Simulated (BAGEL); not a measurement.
# [GeCl3]− (SMILES [Cl][Ge-]([Cl])[Cl]) at HF/STO-3G (density fitting with qzvpp-jkfit)

What is the vertical singlet–triplet gap of [GeCl3]− at HF/STO-3G (density fitting with qzvpp-jkfit)? 

The results are computed with BAGEL 1.2.2.

### 1 The structure to begin with

[GeCl3]− has 4 atoms, charge -1, and is taken as a singlet. SMILES: `[Cl][Ge-]([Cl])[Cl]`. Geometry: a GFN2-xTB relaxation, a rough one for these elements and not checked as a minimum.

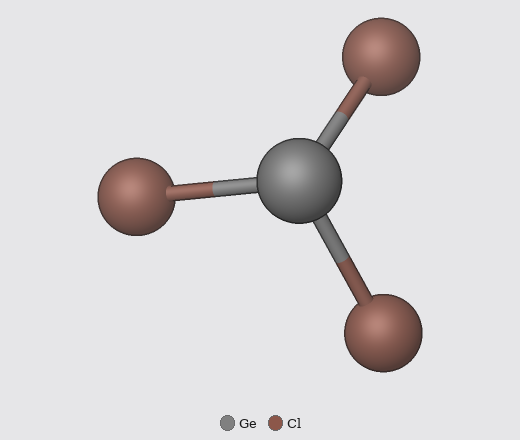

Viewed from a chosen angle; germanium grey, chlorine brown.

### 2 A single-point energy at HF/STO-3G (density fitting with qzvpp-jkfit)

job.json

```json
{ "bagel" : [

{
  "title" : "molecule",
  "basis" : "sto-3g",
  "df_basis" : "qzvpp-jkfit",
  "angstrom" : "true",
  "geometry" : [
    { "atom" : "Ge", "xyz" : [   -0.027940,   -0.029210,    0.862750 ] },
    { "atom" : "Cl", "xyz" : [    2.010860,   -0.009880,   -0.232880 ] },
    { "atom" : "Cl", "xyz" : [   -0.954550,    1.764370,   -0.268570 ] },
    { "atom" : "Cl", "xyz" : [   -1.028380,   -1.725280,   -0.361300 ] }
  ]
},
{ "title" : "hf", "charge" : -1 },
{ "title" : "print", "file" : "orbitals.molden", "orbitals" : "true" }

]}
```

Started as:

```sh
$ BAGEL_NUM_THREADS=1 BAGEL job.json > job.out
```

The program printed:

```text
* using 1 threads per process

  ===============================================================
  ===============================================================

  *** Geometry ***

  { "atom" : "Ge", "xyz" : [     -0.052799,     -0.055199,      1.630361 ] },
  { "atom" : "Cl", "xyz" : [      3.799975,     -0.018670,     -0.440079 ] },
  { "atom" : "Cl", "xyz" : [     -1.803838,      3.334176,     -0.507524 ] },
  { "atom" : "Cl", "xyz" : [     -1.943357,     -3.260307,     -0.682758 ] },

  Number of auxiliary basis functions:      650

  Since a DF basis is specified, we compute 2- and 3-index integrals:
    o Being stored without compression. Storage requirement is 0.011 GB

  Number of basis functions:       45
  Number of electrons      :       83

    * METHOD: MOLECULE                             0.27

  *** RHF ***

  === Nuclear Repulsion ===
   504.7687614008

      * DIIS with orbital gradients will be used.

  === RHF iteration (sto-3g) ===
      0      -3415.56476335          0.00681088           0.07
      1      -3415.63010893          0.00102240           0.07
      2      -3415.63187387          0.00037855           0.07
      3      -3415.63225000          0.00005382           0.07
      4      -3415.63225453          0.00000965           0.07
      5      -3415.63225471          0.00000151           0.07
      6      -3415.63225471          0.00000036           0.07
      7      -3415.63225471          0.00000005           0.07
      8      -3415.63225471          0.00000002           0.07
      9      -3415.63225471          0.00000000           0.07
    * SCF iteration converged.

    * Permanent dipole moment:
           (    0.035742,     0.036509,    -1.087503) a.u.

    * METHOD: HF                                   0.85

    * METHOD: PRINT                                0.00

  ===============================================================
```

Run time: 1.3 s. Hardware: 1 thread of Arm Neoverse V2, shared host; peak memory 0.11 GiB.

### 3 The triplet, same level

input.json

```json
{ "bagel": [

{
  "title": "molecule",
  "basis": "sto-3g",
  "df_basis": "qzvpp-jkfit",
  "angstrom": true,
  "geometry": [
    { "atom": "Ge", "xyz": [   -0.027940,   -0.029210,    0.862750 ] },
    { "atom": "Cl", "xyz": [    2.010860,   -0.009880,   -0.232880 ] },
    { "atom": "Cl", "xyz": [   -0.954550,    1.764370,   -0.268570 ] },
    { "atom": "Cl", "xyz": [   -1.028380,   -1.725280,   -0.361300 ] }
  ]
},
{ "title": "uhf", "charge": -1, "nopen": 2 },
{ "title": "print", "file": "orbitals.molden", "orbitals": true }

]}
```

Started as:

```sh
$ BAGEL_NUM_THREADS=1 BAGEL input.json > input.out
```

The program printed:

```text
* using 1 threads per process

  ===============================================================
  ===============================================================

  *** Geometry ***

  { "atom" : "Ge", "xyz" : [     -0.052799,     -0.055199,      1.630361 ] },
  { "atom" : "Cl", "xyz" : [      3.799975,     -0.018670,     -0.440079 ] },
  { "atom" : "Cl", "xyz" : [     -1.803838,      3.334176,     -0.507524 ] },
  { "atom" : "Cl", "xyz" : [     -1.943357,     -3.260307,     -0.682758 ] },

  Number of auxiliary basis functions:      650

  Since a DF basis is specified, we compute 2- and 3-index integrals:
    o Being stored without compression. Storage requirement is 0.011 GB

  Number of basis functions:       45
  Number of electrons      :       83

    * METHOD: MOLECULE                             0.27

  *** Open-shell HF ***

  === Nuclear Repulsion ===
   504.7687614008

      * DIIS with orbital gradients will be used.

  === UHF iteration (sto-3g) ===
      0      -3415.38661579          0.00987462           0.15
      1      -3415.43226032          0.00161730           0.14
      2      -3415.43475823          0.00075036           0.14
      3      -3415.43550160          0.00019123           0.14
      4      -3415.43557635          0.00005938           0.14
      5      -3415.43559383          0.00002132           0.14
      6      -3415.43559656          0.00000532           0.14
      7      -3415.43559665          0.00000192           0.15
      8      -3415.43559666          0.00000119           0.14
      9      -3415.43559667          0.00000095           0.14
     10      -3415.43559668          0.00000080           0.15
     11      -3415.43559669          0.00000073           0.14
     12      -3415.43559669          0.00000072           0.14
     13      -3415.43559670          0.00000071           0.14
     14      -3415.43559671          0.00000071           0.14
     15      -3415.43559673          0.00000068           0.14
     16      -3415.43559688          0.00000052           0.14
     17      -3415.43559699          0.00000037           0.14
     18      -3415.43559702          0.00000028           0.14
     19      -3415.43559703          0.00000024           0.14
     20      -3415.43559703          0.00000016           0.14
     21      -3415.43559704          0.00000009           0.14
     22      -3415.43559704          0.00000003           0.14
     23      -3415.43559704          0.00000001           0.14
     24      -3415.43559704          0.00000001           0.14
    * SCF iteration converged.

    * S^2 (UHF) is 2.0081

    * Permanent dipole moment:
           (    0.112044,     0.136878,    -1.768380) a.u.

    * METHOD: UHF                                  3.75

    * METHOD: PRINT                                0.00

  ===============================================================
```

Wall time 4.2 s (1 thread of Arm Neoverse V2, shared host); peak memory 0.1 GiB.

### 4 Outcome

At HF/STO-3G (density fitting with qzvpp-jkfit):

| quantity | value |
| --- | --- |
| singlet: total energy | -3415.63225 Eh |
| singlet: HOMO energy | -1.57 eV |
| singlet: LUMO energy | 12.76 eV |
| singlet: HOMO–LUMO gap (to an unbound level, set by the basis) | 14.33 eV |
| triplet: total energy | -3415.43560 Eh |
| triplet: ⟨S²⟩ | 2.008 |
| vertical energy of the triplet above the singlet | 5.351 eV |

What this shows: At this shape the triplet lies 5.35 eV (123 kcal/mol) above the singlet. For an anion a state so high probably lies above electron detachment. In a minimal basis such a difference can be off by several eV, whatever the method.
